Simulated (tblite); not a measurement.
**Frequency calculation, with input and output: C7H8FNSi**

The run: frequency calculation of C7H8FNSi. Method and program: GFN2-xTB harmonic vibrations, gas phase (tblite 0.8.0).

It belongs to a series of runs on one base structure; here: H on C replaced by allyl.

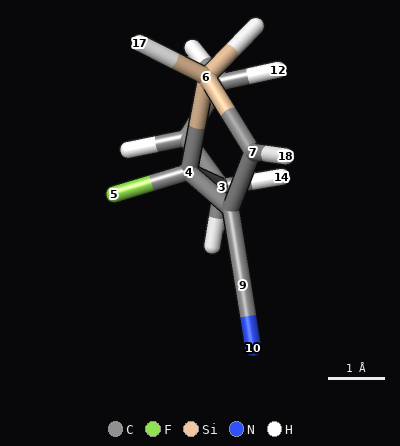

Figure 1. The structure as given in the input (stick view, seen at an oblique angle; atoms are numbered from 1 in the order of the input). Bond lengths as drawn: C–C 1.32 to 1.53 Å, C–F 1.39 Å, C–H 1.08 to 1.09 Å, C–N 1.15 Å, C–Si 1.90 to 1.96 Å and H–Si 1.45 to 1.46 Å.

**Summary**

- outcome: converged
- total energy: −770.6206 eV
- zero-point energy: 77.9720 kcal/mol
- hardware: 1 CPU thread, shared host
- wall time: 0.71 s
- peak memory: 0.18 GiB

**Input**
```
{"job": {"kind": "ir", "xc": "GFN2-xTB", "basis": "xTB"}, "charge": 0, "multiplicity": 1}
C      2.831402     0.440490    -0.209593
C      1.974327    -0.496511    -0.568272
C      0.687263    -0.774178     0.140415
C     -0.496417    -0.348167    -0.724059
F     -0.544276    -1.172290    -1.846488
Si    -0.801651     1.546121    -1.100512
C     -2.264325     0.921686    -0.068964
C     -1.829967    -0.350495     0.009397
C     -2.400911    -1.469522     0.629957
N     -2.839889    -2.399515     1.140744
H      3.741525     0.619316    -0.755684
H      2.667914     1.057578     0.659328
H      2.155523    -1.105151    -1.443470
H      0.641143    -0.223422     1.082385
H      0.598666    -1.844965     0.351489
H      0.111376     2.469811    -0.439708
H     -1.068897     1.829548    -2.502168
H     -3.171564     1.305983     0.368785
```

The first line tells a small driver script what to run in tblite; the rest is the geometry in Å.

Launched with:
```bash
OMP_NUM_THREADS=1 python <driver script> task.json out
```

**Output**
```
mode    cm-1     km/mol
  1      52.0      0.34
  2      61.0      3.35
  3      82.9      1.45
  4     107.8      2.05
  5     141.3      0.86
  6     179.6      0.82
  7     232.5      2.62
  8     294.3      6.77
  9     336.1      1.03
 10     378.1      6.83
 11     413.1      1.59
 12     443.1      2.30
 13     450.5     12.44
 14     498.4    106.20
 15     515.4      3.04
 16     603.0    160.05
 17     620.5      3.78
 18     644.3      5.61
 19     673.7     12.99
 20     739.9    132.57
 21     769.3    149.79
 22     804.8     25.77
 23     843.2     13.31
 24     892.3     14.34
 25     910.7      5.91
 26     961.3     10.86
 27    1013.3     29.78
 28    1026.0     27.82
 29    1082.8     13.52
 30    1104.8     23.82
 31    1157.5     14.58
 32    1208.1      5.62
 33    1218.9      3.73
 34    1268.0      0.88
 35    1304.4      5.32
 36    1413.1      2.07
 37    1459.0      4.29
 38    1592.3      2.24
 39    1717.3     10.40
 40    2319.1    274.31
 41    2343.4    262.20
 42    2350.8    148.29
 43    2947.5     16.94
 44    2981.1     29.97
 45    3073.5     14.37
 46    3087.9     28.76
 47    3095.8     26.83
 48    3128.3     44.97
```

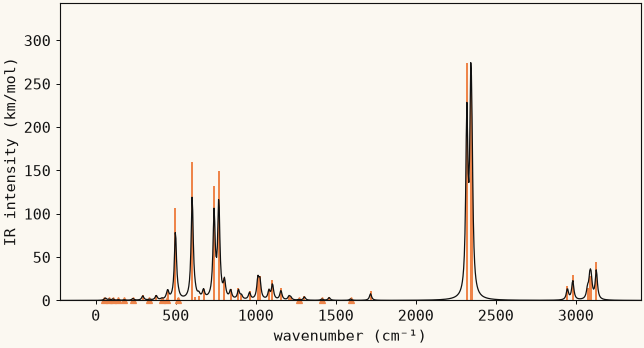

Figure 2. Harmonic infrared spectrum, unscaled: sticks (degenerate modes added up, dark ones marked on the axis) with a Lorentzian envelope of 16 cm⁻¹ full width, scaled to the tallest stick. 48 modes from 52 to 3128 cm⁻¹, none imaginary. The strongest line is at 2319 cm⁻¹ (274 km/mol).

Hardware: one thread of Arm Neoverse V2. The machine was shared with other jobs.
